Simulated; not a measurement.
**1T-CoBrI bilayer (AA) in a perpendicular field**

Wanted: the out-of-plane response of the 1T-CoBrI bilayer (AA). A positive field points along +c.

Calculated with an electronic-structure code; plane-wave DFT, PBE-D4, built-in PAW, in the first sound run; inputs show where later runs differ.

In doubt: warnings of the run leave room for a lower electronic state, so energies may not be the lowest and differences between runs may mislead.

### Step 1. The structure

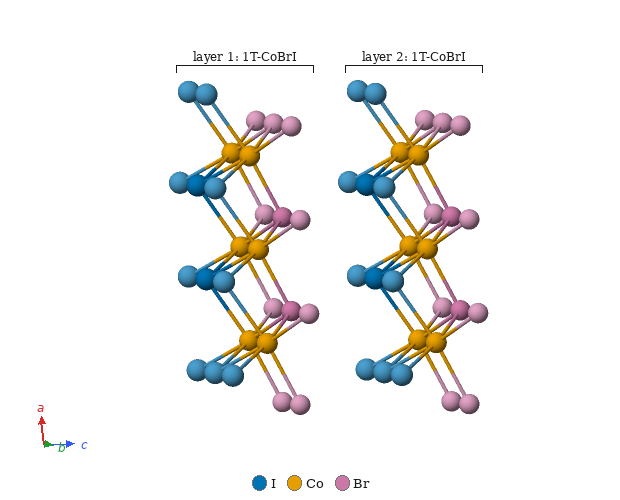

The starting structure, seen from the side, with the c axis across the page (iodine blue, cobalt orange, bromine pink). 2×1×1 cells are drawn. Some periodic images of atoms are drawn too.

The cell holds 6 atoms: 2 I, 2 Co and 2 Br. Cell: a = 3.680 Å, b = 3.680 Å, c = 48.175 Å, α = 90.0°, β = 90.0°, γ = 120.0°. Regions: layer 1: 1T-CoBrI, 3 atoms (1 I, 1 Co and 1 Br); layer 2: 1T-CoBrI, 3 atoms (1 I, 1 Co and 1 Br). Vacuum lies along c.

### Step 2. Relaxing the slab

The starting cell is a guess, so the in-plane lattice and the atoms are relaxed first, with the slab cut off from its images along the normal.

input.yaml

```yaml
crystal:
  lattice:
    - [3.680201, 0.0, 0.0]
    - [-1.8401005, 3.187147557, 0.0]
    - [0.0, 0.0, 48.1752781445]
  atoms:
    - { symbol: I, position: [0.6666666667, 0.3333333333, 0.4109991839] }
    - { symbol: Co, position: [0.0, 0.0, 0.4423548984], spin: 3.0 }
    - { symbol: Br, position: [0.3333333333, 0.6666666667, 0.4662690064] }
    - { symbol: I, position: [0.6666666667, 0.3333333333, 0.5337309936] }
    - { symbol: Co, position: [0.0, 0.0, 0.5650867081], spin: -3.0 }
    - { symbol: Br, position: [0.3333333333, 0.6666666667, 0.5890008161] }
  periodic: [true, true, false]
magnetization:
  spin_polarized: true
kpoints:
  mp_grid: { grid: [12, 12, 1] }
hamiltonian:
  xc: pbe
  dispersion: d4
scf:
  occupations: { method: fermi_dirac, width: 0.05 }
  convergence: { dr2_threshold: 1.0e-09 }
relax:
  f_tol: 0.004
  max_steps: 90
  cell: {}
output:
  write_potential: true
  write_density: true
  volumetric_format: npy
```

On the command line:

```
dft run input.yaml --threads 4 --pin off --max-ram 12288MiB --backend cpu --events-out ev --progress --plain --runs-dir out
```

Numbers of over 12 decimals in the logs are rounded to 6 here.

What it wrote:

```text
Warning: relax.cell: scf.convergence.dr2_threshold = 1e-9 eV is looser than the 1.73892399159e-10 eV advised for a relaxation that steers and ends on the stress (1e-10 eV for each atom of the cell: 6, times the square of relax.cell.stress_2d_tol = 0.05 N/m over 18.6 Å (the atoms' height at the walk's start and 5 Å past either face), 2.692e-2 GPa, over a crystal's default 0.05). What an SCF threshold leaves in a stress goes as its square root, and in the free energy as the threshold itself, and one threshold admits the most on a small cell: [figures from the program's tests cut] Set scf.convergence.dr2_threshold to 1.73892399159e-10 eV or tighter. [rest of the remark cut]
Engine: dft, aarch64-unknown-linux-gnu
Pseudopotentials: kind: paw
Pseudopotential: I, paw, valence charge 17, recommended cutoff 420 eV (normal), I.paw
Pseudopotential: Co, paw, valence charge 17, recommended cutoff 420 eV (normal), Co.paw
Pseudopotential: Br, paw, valence charge 7, recommended cutoff 420 eV (normal), Br.paw
Functional definition: PBE
  parameter kappa = 0.804
  parameter beta = 0.066725
  exchange = pbe_x(kappa = kappa, mu = beta*pi^2/3)
  correlation = pbe_c(beta = beta)
Crystal: 6 atoms, lattice volume = 565.064 Å³
Basis set: ecut = 420 eV, 11081 PW (Γ), exchange–correlation on 50×50×648 points (8 copies of the dense FFT grid, shifted against one another)
Bands: 53, of which v1, the nominal top of the filled ones, is band 41 counted from 1 (40 counted from 0)
Symmetry: 6 space group operations
Space group: P3m1 (ITA 156), of the structure as read, at distance tolerance 8.3e-5 Å
Magnetic group: BNS 156.49 (UNI 1279), of the structure as read, at distance tolerance 8.3e-5 Å
k-points: 19 of 144 (time reversal used)
Non-local potential: I, projectors of the file, l = 0: 2, l = 1: 2, l = 2: 2, l = 3: 2
Non-local potential: Co, projectors of the file, l = 0: 3, l = 1: 2, l = 2: 3, l = 3: 1
Non-local potential: Br, projectors of the file, l = 0: 2, l = 1: 2, l = 2: 2
PAW form: soft (Blöchl's): semilocal exchange-correlation on the pseudo side does not see the compensation charge
PAW one-centre angular grid: I, 590 points (default); XC on 64 Gauss nodes
PAW one-centre angular grid: Co, 590 points (default); XC on 64 Gauss nodes
PAW one-centre angular grid: Br, 110 points (default); XC on 64 Gauss nodes
Initial density: superposition of atomic densities (neutral atoms: chi_scale 0, normalization atom)
Starting moments: Σ|m| = 6 μB on 2 of 6 sites
Starting magnetic order: compensated ferrimagnet; no operation exchanges its spin sublattices
Initial wavefunctions: pseudopotential atomic-orbital guess
Functional: x = pbe(κ = 0.804, μ = 0.219515), c = pbe(β = 0.066725)
iter 1 solved again at ethr=9.53e-4 eV; its pass at ethr=3.10e-3 eV (dr2=7.82e-1 eV) is discarded
SCF iter   1: F=—  HF=-30843.438176 eV  |F-HF|=—  |Δ(HF+E_count)|=         —  Δρ=1.01e-2 (↑1.01e-2 ↓1.01e-2)  dr2=8.02e-1  dr2_m=3.11e-1  M=0.001 μB ∫|m|=5.922 μB  β_m=0.30  ethr=9.53e-4  ⟨swp⟩=4.4  Hψ=17624  notcnv=0  defer=5
Mixer restart at iter 1: flushing history
preconditioner: auto → LDOS  [metal: Δε(μ)=0.031 eV  Ē_g=10.019 eV  σ=0.050 eV  W_gap=0.15  n_scr=48 (ndim 8)  ℏωp=10.6 eV  f_vac=0.743  D(μ)=11.09/eV (n_scr^D=28)]
spin=Collinear: LDOS preconditioning applied to the charge; magnetization (m = ρ↑ − ρ↓) channel mixes plain (no charge-response kernel on spin).
SCF iter   2: F=—  HF=-30844.604254 eV  |F-HF|=—  |Δ(HF+E_count)|=    1.17e0  Δρ=7.94e-3 (↑7.91e-3 ↓7.94e-3)  dr2=1.94e-1  dr2_m=2.36e-1  M=-0.002 μB ∫|m|=5.841 μB  β_m=0.52  ethr=9.53e-4  ⟨swp⟩=5.6  Hψ=4501  notcnv=0  defer=35
SCF iter   3: F=—  HF=-30846.115778 eV  |F-HF|=—  |Δ(HF+E_count)|=         —  Δρ=1.52e-2 (↑1.52e-2 ↓1.52e-2)  dr2=1.90e-1  dr2_m=1.08e0  M=0.014 μB ∫|m|=4.682 μB  β_m=1.00  ethr=2.36e-4  ⟨swp⟩=5.2  Hψ=5385  notcnv=0  defer=179  κ⁻¹=1.0e0(r=1)
SCF iter   4: F=—  HF=-30846.838326 eV  |F-HF|=—  |Δ(HF+E_count)|=   7.23e-1  Δρ=2.13e-2 (↑1.96e-2 ↓2.13e-2)  dr2=8.45e-1  dr2_m=1.89e0  M=0.180 μB ∫|m|=3.317 μB  β_m=0.52  ethr=6.10e-5  ⟨swp⟩=5.6  Hψ=6266  notcnv=0  defer=172
SCF iter   5: F=—  HF=-30846.740294 eV  |F-HF|=—  |Δ(HF+E_count)|=   9.80e-2  Δρ=2.08e-2 (↑2.07e-2 ↓2.08e-2)  dr2=4.14e-2  dr2_m=2.19e0  M=0.193 μB ∫|m|=2.510 μB  β_m=0.76  ethr=6.10e-5  ⟨swp⟩=4.2  Hψ=5196  notcnv=0  defer=163
SCF iter   6: F=—  HF=-30846.724028 eV  |F-HF|=—  |Δ(HF+E_count)|=   1.63e-2  Δρ=1.39e-2 (↑1.38e-2 ↓1.39e-2)  dr2=1.86e-2  dr2_m=9.75e-1  M=0.107 μB ∫|m|=2.262 μB  β_m=0.85  ethr=5.05e-5  ⟨swp⟩=2.9  Hψ=3485  notcnv=0  defer=163
SCF iter   7: F=—  HF=-30846.712476 eV  |F-HF|=—  |Δ(HF+E_count)|=   1.16e-2  Δρ=1.75e-3 (↑1.75e-3 ↓8.40e-4)  dr2=1.66e-2  dr2_m=4.47e-3  M=0.076 μB ∫|m|=2.108 μB  β_m=0.79  ethr=2.27e-5  ⟨swp⟩=4.7  Hψ=5313  notcnv=0  defer=139
SCF iter   8: F=—  HF=-30846.715889 eV  |F-HF|=—  |Δ(HF+E_count)|=   3.41e-3  Δρ=7.77e-4 (↑7.56e-4 ↓7.77e-4)  dr2=3.04e-4  dr2_m=2.96e-3  M=0.084 μB ∫|m|=2.116 μB  β_m=0.89  ethr=2.02e-5  ⟨swp⟩=3.6  Hψ=4438  notcnv=0  defer=144
SCF iter   9: F=—  HF=-30846.716420 eV  |F-HF|=—  |Δ(HF+E_count)|=   5.31e-4  Δρ=5.62e-4 (↑5.62e-4 ↓4.80e-4)  dr2=4.85e-4  dr2_m=1.27e-3  M=0.086 μB ∫|m|=2.107 μB  β_m=0.82  ethr=3.71e-7  ⟨swp⟩=3.6  Hψ=4790  notcnv=0  defer=144
SCF iter  10: F=—  HF=-30846.716305 eV  |F-HF|=—  |Δ(HF+E_count)|=   1.14e-4  Δρ=2.75e-4 (↑2.32e-4 ↓2.75e-4)  dr2=5.92e-5  dr2_m=3.13e-4  M=0.081 μB ∫|m|=2.108 μB  β_m=0.73  ethr=3.71e-7  ⟨swp⟩=3.2  Hψ=4016  notcnv=0  defer=144
SCF iter  11: F=—  HF=-30846.716322 eV  |F-HF|=—  |Δ(HF+E_count)|=   1.66e-5  Δρ=1.08e-4 (↑1.03e-4 ↓1.08e-4)  dr2=4.23e-6  dr2_m=5.42e-5  M=0.082 μB ∫|m|=2.110 μB  β_m=0.87  ethr=7.21e-8  ⟨swp⟩=2.4  Hψ=3526  notcnv=0  defer=144
SCF iter  12: F=—  HF=-30846.716324 eV  |F-HF|=—  |Δ(HF+E_count)|=   2.28e-6  Δρ=2.98e-5 (↑2.98e-5 ↓1.65e-5)  dr2=2.40e-6  dr2_m=2.24e-6  M=0.082 μB ∫|m|=2.110 μB  β_m=0.79  ethr=5.16e-9  ⟨swp⟩=3.0  Hψ=4453  notcnv=0  defer=144
SCF iter  13: F=—  HF=-30846.716324 eV  |F-HF|=—  |Δ(HF+E_count)|=   3.08e-7  Δρ=8.75e-6 (↑7.80e-6 ↓8.75e-6)  dr2=1.23e-7  dr2_m=3.38e-7  M=0.082 μB ∫|m|=2.110 μB  β_m=0.80  ethr=2.93e-9  ⟨swp⟩=2.9  Hψ=3870  notcnv=0  defer=144
SCF iter  14: F=—  HF=-30846.716324 eV  |F-HF|=—  |Δ(HF+E_count)|=   3.02e-7  Δρ=1.53e-6 (↑7.46e-7 ↓1.53e-6)  dr2=9.17e-8  dr2_m=1.75e-9  M=0.082 μB ∫|m|=2.110 μB  β_m=0.75  ethr=1.50e-10  ⟨swp⟩=3.4  Hψ=4072  notcnv=0  defer=144
[...]
SCF iter   5: F=—  HF=-30846.925879 eV  |F-HF|=—  |Δ(HF+E_count)|=   3.09e-5  Δρ=7.79e-7 (↑7.79e-7 ↓7.19e-7)  dr2=8.28e-9  dr2_m=5.92e-10  M=0.112 μB ∫|m|=2.173 μB  β_m=0.68  ethr=3.62e-11  ⟨swp⟩=4.0  Hψ=5313  notcnv=0  defer=53
SCF iter   6: F=—  HF=-30846.925880 eV  |F-HF|=—  |Δ(HF+E_count)|=   1.09e-6  Δρ=4.95e-7 (↑4.95e-7 ↓3.45e-7)  dr2=2.09e-9  dr2_m=3.10e-10  M=0.112 μB ∫|m|=2.173 μB  β_m=0.81  ethr=1.01e-11  ⟨swp⟩=2.6  Hψ=3030  notcnv=0  defer=54
SCF iter   7: F=—  HF=-30846.925881 eV  |F-HF|=—  |Δ(HF+E_count)|=   7.58e-7  Δρ=1.70e-7 (↑1.70e-7 ↓6.84e-8)  dr2=1.53e-10  dr2_m=4.93e-11  M=0.112 μB ∫|m|=2.173 μB  β_m=0.87  ethr=2.55e-12  ⟨swp⟩=2.6  Hψ=3172  notcnv=0  defer=55
iter 8 met the thresholds in force, and the SCF goes on: an eigenvalue changes by 1.80 meV, over its tolerance of 0.06 meV (output.eigenvalues, Limitations)
SCF iter   8: F=-30846.925881 eV  HF=-30846.925881 eV  |F-HF|=1.63e-9  |Δ(HF+E_count)|=   1.13e-7  Δρ=7.81e-8 (↑5.34e-8 ↓7.81e-8)  dr2=1.62e-10  dr2_m=2.61e-12  M=0.112 μB ∫|m|=2.173 μB  β_m=0.81  ethr=1.00e-12  ⟨swp⟩=24.9  Hψ=17115  notcnv=0
iter 9 met the thresholds in force, and the SCF goes on: an eigenvalue changes by 3.73 meV, over its tolerance of 0.05 meV (output.eigenvalues, Limitations)
SCF iter   9: F=-30846.925881 eV  HF=-30846.925881 eV  |F-HF|=6.00e-9  |Δ(HF+E_count)|=   5.00e-9  Δρ=4.25e-8 (↑4.25e-8 ↓3.80e-8)  dr2=1.07e-10  dr2_m=2.03e-12  M=0.112 μB ∫|m|=2.173 μB  β_m=1.00  ethr=1.00e-12  ⟨swp⟩=9.9  Hψ=11206  notcnv=0
Mixer restart at iter 9: flushing history
SCF iter  10: F=-30846.925881 eV  HF=-30846.925881 eV  |F-HF|=4.50e-9  |Δ(HF+E_count)|=   6.52e-9  Δρ=3.02e-7 (↑2.46e-7 ↓3.02e-7)  dr2=4.69e-9  dr2_m=3.58e-10  M=0.112 μB ∫|m|=2.173 μB  β_m=1.00  ethr=1.00e-12  ⟨swp⟩=1.0  Hψ=2014  notcnv=0  κ⁻¹=1.0e0(r=1)
SCF iter  11: F=-30846.925881 eV  HF=-30846.925881 eV  |F-HF|=5.13e-10  |Δ(HF+E_count)|=  1.56e-10  Δρ=1.06e-7 (↑1.06e-7 ↓4.63e-8)  dr2=3.32e-10  dr2_m=2.44e-11  M=0.112 μB ∫|m|=2.173 μB  β_m=1.00  ethr=1.00e-12  ⟨swp⟩=1.0  Hψ=2014  notcnv=0  κ⁻¹=3.6e-3(r=2)
SCF iter  12: F=-30846.925881 eV  HF=-30846.925881 eV  |F-HF|=4.87e-10  |Δ(HF+E_count)|=  6.55e-11  Δρ=7.24e-8 (↑6.53e-8 ↓7.24e-8)  dr2=1.66e-10  dr2_m=4.86e-12  M=0.112 μB ∫|m|=2.173 μB  ethr=1.00e-12  ⟨swp⟩=9.5  Hψ=10858  notcnv=0
SCF 8 converged in 12 iterations: F = -30846.925881 eV  dr2 = 1.66e-10
relax step   8: F+E_penalty+E_count = -30846.92588097 eV  Δ(F+E_penalty+E_count) = -6.011e-4 eV  max|allowed force component| = 2.351e-3 eV/Å  Δτ_max = 0.0000 Å  P = +0.008 N/m  Ω = 574.467 Å³  fix = [c, alpha, beta]  reactions: c +0.000 N/m  stress off target by 8.14e-3 N/m on what of the cell is left free  SCF on the basis re-selected at this cell (its energy is not comparable with the rows above)  (12 SCF iters)
basis re-selected at this cell: Δ(F+E_penalty+E_count) = -6.011e-4 eV, ΔP = +0.001 N/m vs the last step (what re-selecting the basis moved, of the pressure what is left beyond the Pulay correction that the steps carried, after the strain that the cell walked since its last selection, with what the two solves' SCF thresholds leave and, on support functions, any second-order correction that the steps lacked; it is no m [...]
WARN: The output density's exchange-correlation potential varies sharply where the density is thin. Do not read a vacuum level from v_tot or v_xc, or from such a field of the output density. On a cell that repeats whose density bears no net charge and no dipole along the vacuum's axis use v_es (v_loc + v_h of the components); under efield.dipole_correction with no amplitude use v_es + v_field, which holds any externa [...]
WARN: an SCF from ferromagnetic starting moments (0.00, -3.00, 0.00, 0.00, -3.00, 0.00 Bohr magnetons, atom by atom) was not made, by what the run has read of turns of its moments that order reads lower: the deck asks for what bars it, or types moments that do (magnetization.spin_polarized, in the input reference, names some of the keys), or the run goes by scf.lower_state_search: light, the default, which as a rule tries one only behind a close that has lost an order of both signs, or on which an open d or half-filled 4f shell of a PAW file has lost a moment that was set nearer to Hund's than to what is left; [rest of the remark cut]
SCF converged after 12 iterations
an eigenvalue changed by more than its tolerance at an iteration that met the thresholds in force, so the SCF went on 2 times, its first undamped step at iteration 9: the last check found none over its tolerance
Magnetization: 0.1122 μB (41.0561 up, 40.9439 down)
Absolute magnetization: 2.1732 μB (∫|ρ↑−ρ↓|, with the PAW one-centre terms)
Spin contamination: 0.9242 ħ² per cell (⟨S²⟩ above its minimum at these occupations)
Per-site moments (μB) at R_I (Å): [(-0.00759802, 1.072157), (0.980442, 1.042965), (0.029861, 1.042965), (0.00725484, 1.068200), (-0.880612, 1.043142), (-0.024489, 1.043142)]
Free energy (F): -30846.925881 eV
Harris-Foulkes:  -30846.925881 eV  (|F-HF|=4.87e-10)
Internal energy: -30846.873695 eV  (E = F + TS)
E sigma→0 (E₀):  -30846.899788 eV
Entropy (-TS):   -0.052185 eV (-8.698 meV/atom)
Fermi energy:    -4.830470 eV
--- Per-component energies (eV) ---
  E_band       = -2604.930815
  E_kinetic    = 1546.992293
  E_local      = -436523.332827  (includes V_loc(G=0)·N_el)
  E_nonlocal   = 887.573556
  E_hartree    = 217101.229608
  E_xc         = -1098.385320
  E_vxc        = -868.685232  (∫ρ·V_xc dr)
  E_paw        = -17166.529405  (= ΣΔE_a)
  E_vpaw       = -1849.938452  (= ΣTr[D̂ρ^β])
  E_aug_tail   = 0.000148  (compensation charges beyond the density's cutoff)
  E_ewald      = 204407.462422
  E_disp       = -1.884170  (pairwise vdW)
  E_smearing   = -0.052185  (= −TS)
  E_closure    = 0.000000  (closes the sum)
  Σ components = -30846.925881   (vs F -30846.925881, Δ=0.00e0)
--- Forces (eV/Å), atoms counted from 1 ---
  atom   1  I      0.00000000     0.00000000    -0.00037549
  atom   2  Co     0.00000000    -0.00000000     0.00086321
  atom   3  Br    -0.00000000     0.00000000    -0.00049345
  atom   4  I     -0.00000000    -0.00000000    -0.00161548
  atom   5  Co     0.00000000    -0.00000000    -0.00072975
  atom   6  Br    -0.00000000     0.00000000     0.00235056
  max |Σ_I F_I| component: 3.91e-7 eV/Å
--- 2D stress c σ (N/m, compression-positive) ---
        0.008139       0.000000       0.000000
        0.000000       0.008139      -0.000000
        0.000000      -0.000000       0.000000
  P = ½ c Tr σ = 0.0081 N/m
--- Band table (eV; the first three rows and the last of 38) ---
  k-point 0 ↑: bands = [... 37 lower, -5.7226, -5.7226, -5.4374, -4.2445, -4.2445, -3.3955, -3.3955, -1.4126, ... 8 higher]
  k-point 1 ↑: bands = [... 37 lower, -5.6634, -5.5802, -5.3176, -4.5433, -4.3197, -3.6396, -3.4467, -1.1854, ... 8 higher]
  k-point 2 ↑: bands = [... 37 lower, -5.5861, -5.4095, -5.2092, -5.0127, -4.4740, -3.9709, -3.5425, -0.7420, ... 8 higher]
  k-point 18 ↓: bands = [... 37 lower, -5.4993, -5.2892, -5.2411, -5.1229, -4.8835, -3.9784, -3.5908, -0.5948, ... 8 higher]
  the weakly bound empty levels are not read free of the cell's end (no_gap_told)
--- Relaxed structure (7 steps of the walk, 7 accepted, 1 SCFs on fresh bases) ---
  F+E_penalty+E_count = -30846.92588097 eV   max|allowed force component| = 2.351e-3 eV/Å   (the final SCF, on the basis selected at the relaxed cell)
  cell:  # Å, volume = 574.4672 Å³
    - [3.710694, 0, 0]
    - [-1.855347, 3.213556, 0]
    - [0, 0, 48.1752781445]
  atoms:
    - { symbol: I, position: [0.666667, 0.333333, 0.408026] }
    - { symbol: Co, position: [-1.0572132106410465e-18, -2.1144264212820935e-18, 0.438575] }
    - { symbol: Br, position: [0.333333, 0.666667, 0.466448] }
    - { symbol: I, position: [0.666667, 0.333333, 0.535370] }
    - { symbol: Co, position: [1.3417278923684766e-19, 2.6834557847369493e-19, 0.565566] }
    - { symbol: Br, position: [0.333333, 0.666667, 0.593456] }
```

Elapsed: 7 min, on 4 threads of Arm Neoverse V1, shared host; peak memory 1.6 GiB; 27 min of CPU time.

The steps of the relaxation:

```tsv
step	energy less that of the first step (eV)	largest force component (eV/Å)	volume (Å³)
1	0.0000	1.1307	565.06
2	-0.1321	0.5379	559.07
3	-0.1837	0.3212	571.17
4	-0.2074	0.0503	573.02
5	-0.2089	0.0048	573.95
6	-0.2089	0.0157	574.40
7	-0.2090	0.0024	574.47
8*	-0.2096	0.0024	574.47
```

Relaxation steps marked * repeat the geometry before them on a plane-wave basis chosen anew for their cell, so energy and pressure can jump there.

The run keeps the 6 symmetry operations that it works with, so distortions that break them were not tested.

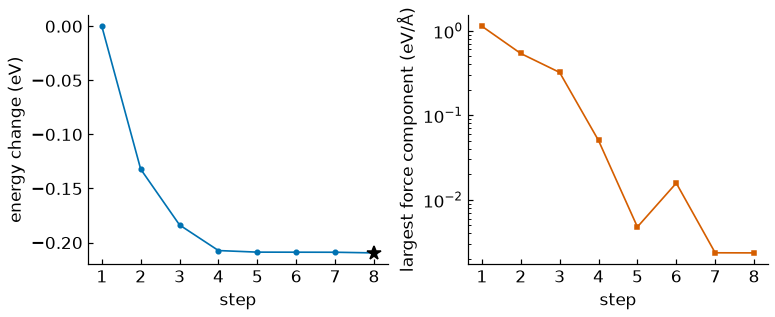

Energy and largest force along the relaxation. Stars mark steps on a basis chosen anew.

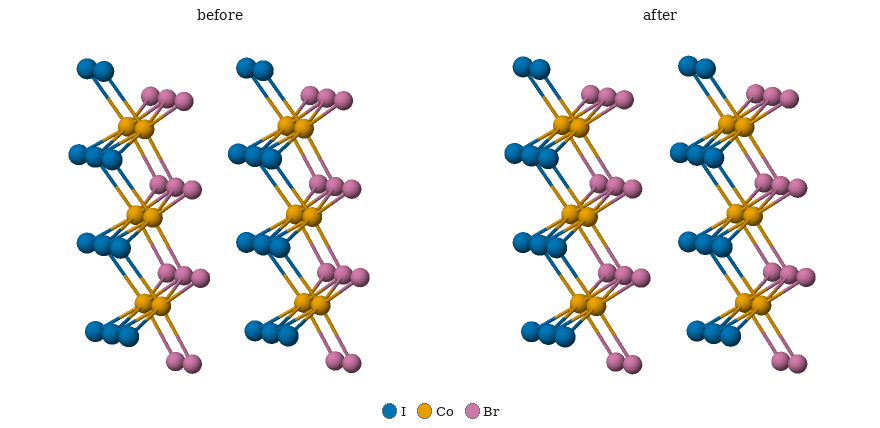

Before and after, at one scale.

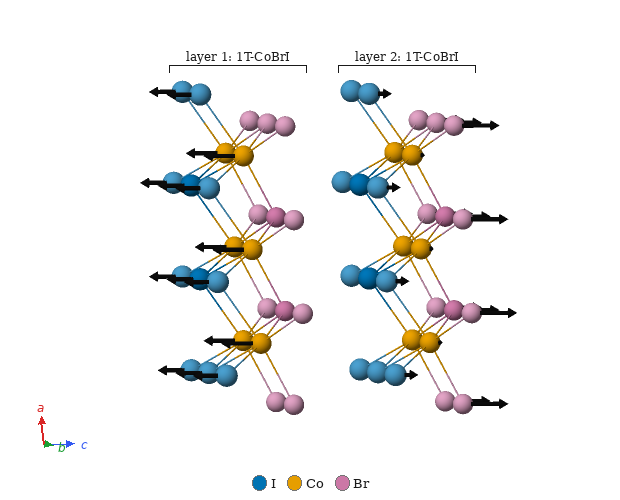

Displacements in the relaxation, exaggerated, measured against the changing cell; the longest in the cell stands for 0.21 Å. 2×1×1 cells are drawn. Some periodic images of atoms are drawn too.

```tsv
cell as run	before	after	change
a (Å)	3.680	3.711	+0.8 %
b (Å)	3.680	3.711	+0.8 %
```

The atoms that moved most (Å, along periodic axes as changes of fractional coordinates times the final cell, across vacuum about the mean position):

```tsv
atom	dx	dy	dz	length
Br6	0.000	0.000	0.215	0.215
Co2	0.000	0.000	-0.182	0.182
I1	0.000	0.000	-0.143	0.143
I4	0.000	0.000	0.079	0.079
Co5	0.000	0.000	0.023	0.023
Br3	0.000	0.000	0.009	0.009
```

The relaxed structure:

```cif
data_structure
_symmetry_space_group_name_H-M 'P 1'
_symmetry_Int_Tables_number 1
_cell_length_a 3.7107
_cell_length_b 3.7107
_cell_length_c 48.1753
_cell_angle_alpha 90.000
_cell_angle_beta 90.000
_cell_angle_gamma 120.000
_cell_volume 574.47
loop_
_atom_site_label
_atom_site_type_symbol
_atom_site_fract_x
_atom_site_fract_y
_atom_site_fract_z
_atom_site_occupancy
I1 I 0.66667 0.33333 0.40803 1
Co2 Co 0.00000 0.00000 0.43857 1
Br3 Br 0.33333 0.66667 0.46645 1
I4 I 0.66667 0.33333 0.53537 1
Co5 Co 0.00000 0.00000 0.56557 1
Br6 Br 0.33333 0.66667 0.59346 1
```

Numbers from this step:

| Property | Result |
| --- | --- |
| energy at zero smearing | -30846.8998 eV |
| total moment | 0.1122 μB |
| site moments | -0.007598, 0.9804, 0.02986, 0.007255, -0.8806, -0.02449 μB |

Site moment by atom:

```tsv
atom	site moment (μB)
I1	-0.008
Co2	0.980
Br3	0.030
I4	0.007
Co5	-0.881
Br6	-0.024
```

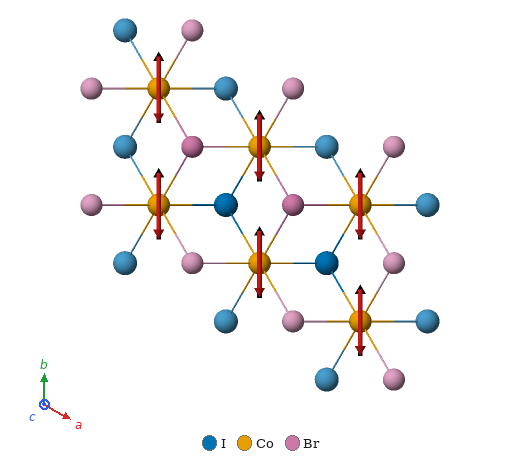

Site moment as arrows, the longest 0.980 μB. Up and down stand for the sign. Arrows give size and sign along the axis of quantisation, drawn up and down the page. The two directions have two colours. 2×1×1 cells are drawn. Some periodic images of atoms are drawn too.

The lattice constant a goes from 3.680 to 3.711 Å.

[end of part 1 of 3]

[Logs are printed without paths, hosts, clocks, repeated set-up lines and the standing remarks that a program may print on its own settings, such as how far it seeks lower states.]

[Hosts, paths, dates, database ids (printed as entryN), source tags and the programs' standing remarks are cut or masked in the printed files.]

[Maps of the electrostatic potential energy from the program leave out the sawtooth potential of an applied field or a dipole correction, so their vacuum need not be flat; planar profiles and work functions include it.]
